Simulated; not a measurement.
# Al(100) slab, 3 layers, mode at Γ of 89.8i cm⁻¹, pattern of space group no. 13: energy from the parent against largest atomic shift, fitted and tested on a withheld row

System: Al(100) slab, 3 layers, mode at Γ of 89.8i cm⁻¹, pattern of space group no. 13, 6 Al in the cell. Cell as run: a = 2.719, b = 5.244, c = 31.880 Å, angles 90.0, 90.0, 90.0°, 6 atoms. From the study “Al in Pccm, a phase reached by a soft mode: following an unstable mode”.

Method: DFT PBEsol, scalar-relativistic, plane waves, PAW; PAW set soft_1. Settings shared by all rows: cutoff 420 eV, Methfessel-Paxton occupations, smearing width 0.2 eV. Each path keeps the symmetry of its pattern, so a lower phase may lie along a pattern not tried. The starting cell was built on a prototype and not taken from a measurement.

Results; the value marked ? is withheld:

| largest atomic shift (Å) | energy from the parent (meV/atom) |
| --- | --- |
| 0 | 0.00 |
| 0.04 | ? |
| 0.08 | -1.12 |
| 0.14 | -3.33 |
| 0.22 | -7.64 |
| 0.32 | -14.20 |
| 0.45 | -21.92 |
| 0.6 | -24.31 |

Q: Choose a law, fit it, and give the withheld energy from the parent (largest atomic shift = 0.04 Å).

**Law.** Measured from the parent, where it is zero, the energy is expanded in even powers of the amplitude, as for a mode whose two signs are alike. In symbols, E = c2 u² + c4 u⁴ + c6 u⁶, with energy from the parent in meV/atom.

**Fit.** Least squares on 6 rows gives c2 = -174.791, c4 = 368.85 and c6 = -196.967.

| largest atomic shift (Å) | computed | fit | computed − fit |
| --- | --- | --- | --- |
| 0.08 | -1.12 | -1.104 | -0.016 |
| 0.14 | -3.33 | -3.286 | -0.044 |
| 0.22 | -7.64 | -7.618 | -0.022 |
| 0.32 | -14.20 | -14.242 | 0.042 |
| 0.45 | -21.92 | -21.906 | -0.014 |
| 0.6 | -24.31 | -24.311 | 0.001 |

The quadratic term is negative, so the parent is unstable along this mode; the fit's minimum lies at u = 0.564 Å, 24.6 meV/atom down.

**Prediction.** At largest atomic shift = 0.04 Å the law predicts -0.279 meV/atom. The computed value is -0.28 meV/atom, within one unit of its last digit of the prediction. The row lies between zero, where the law vanishes, and the first fitted row, so this is an interpolation. The miss is of the size of the rounding of the printed values.

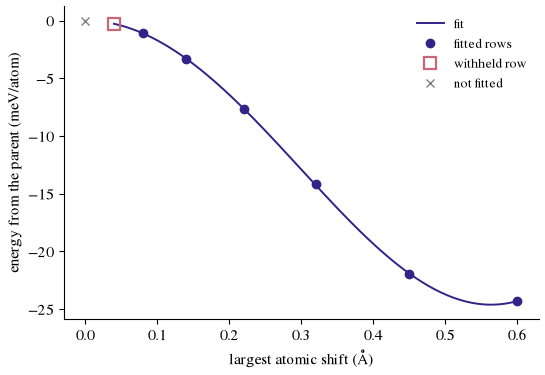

The rows, the fitted law and the withheld row.

Measured cost of this study's runs, whether or not they are used above (PBEsol, Al, cutoff 420 eV), all on 4 threads of Arm Neoverse V2, shared host:

| run | atoms | k-mesh | q-mesh | runs | wall time |
| --- | --- | --- | --- | --- | --- |
| SCF | 3 | 6×6×1 | – | 1 | 0.96 s |
| cell relaxation | 3 | 14×14×1 | – | 1 | 12 s |
| cell relaxation | 3 | 16×16×1 | – | 1 | 21 s |
| DFPT phonons | 3 | 16×16×1 | – | 1 | 19 s |
| DFPT phonons | 3 | 16×16×1 | 4×4×1 | 1 | 2.6 min |
| SCF | 6 | 14×8×1 | – | 16 | 4.9 to 12 s each |
| cell relaxation | 6 | 14×8×1 | – | 2 | 15 to 100 s each |
| DFPT phonons | 6 | 14×8×1 | – | 1 | 58 s |

[Hosts, paths, dates, database ids (printed as entryN), source tags and the programs' standing remarks are cut or masked in the printed files.]
